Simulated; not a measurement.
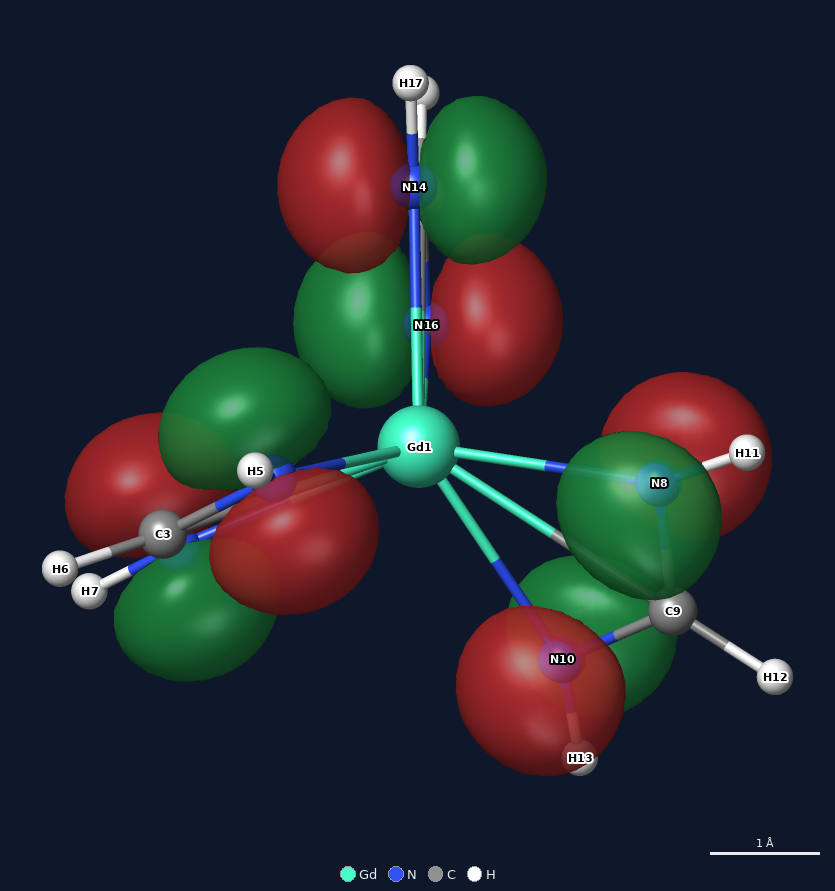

Figure. C₃H₉GdN₆ (Gd(fmdH)3) (octet). The HOMO (β) at ±0.1 Å⁻³ᐟ² (green and red are the two phases), seen at a tilt.

Geometry: PBE-D4/def2-SVP.

These are results of UKS PBE0-D4/def2-TZVP, not measurements.

```
atom    x (Å)    y (Å)    z (Å)
  Gd  -0.0001   0.0004   0.0004
   N   0.7186  -0.3466   2.2629
   C   1.9734  -0.0004   1.9782
   N   2.2597   0.3519   0.7251
   H   0.5653  -0.6145   3.2365
   H   2.7656  -0.0067   2.7690
   H   3.2352   0.6128   0.5724
   N  -2.2614   0.7211   0.3489
   C  -1.9771   1.9747  -0.0035
   N  -0.7218   2.2622  -0.3453
   H  -3.2374   0.5664   0.6069
   H  -2.7707   2.7640  -0.0111
   H  -0.5697   3.2362  -0.6125
   N  -0.3458  -2.2606  -0.7216
   C   0.0035  -1.9743  -1.9754
   N   0.3516  -0.7199  -2.2602
   H  -0.6092  -3.2354  -0.5688
   H   0.0043  -2.7654  -2.7673
   H   0.6159  -0.5659  -3.2346
```

### What is the character of this orbital?

By Hirshfeld shares it lies mainly on N2 (about 15 %), N4 (about 15 %), N8 (about 15 %), N10 (about 15 %), N14 (about 15 %) and N16 (about 15 %); largely a combination of lone pairs on N2, N4, N8, N10, N14 and N16. Its energy is −6.12 eV.

Cost: the PBE0-D4/def2-TZVP single point behind this (19 atoms in its input) took 45 s of wall time on 4 threads of Arm Neoverse V1. The command was `dft run in.yaml --threads 4 --pin off --events-out ev --progress --plain --max-ram 6963MiB`. The host was shared, so the time is rough. The program was a development build.
